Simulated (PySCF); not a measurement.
```xyz
3
charge 0, multiplicity 1
H     0.8713   -0.1517    1.7125
O    -0.0578   -0.1731    1.9516
H    -0.2354    0.6868    2.3386
```

What structure does this define?

Formula H₂O. The point group is C2v. Coordination: 1 O bent.

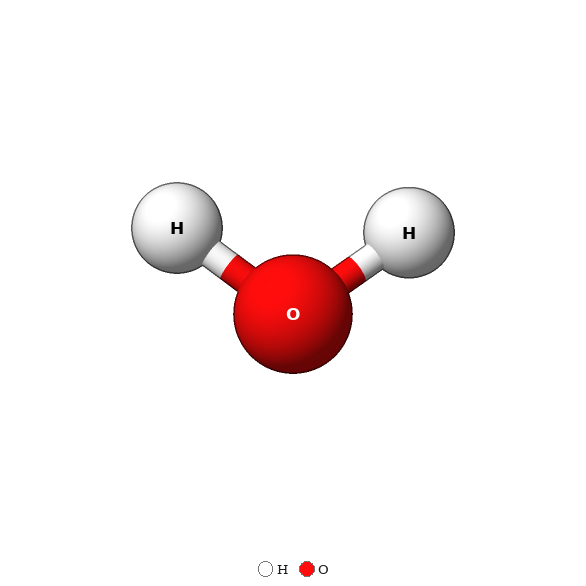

Source: calculation with PySCF.

The PBE0-D4/def2-TZVP vibrational analysis behind this (3 atoms in its input) needed 3.1 s of wall time on 4 threads of Arm Neoverse V2. The host was shared with other jobs.
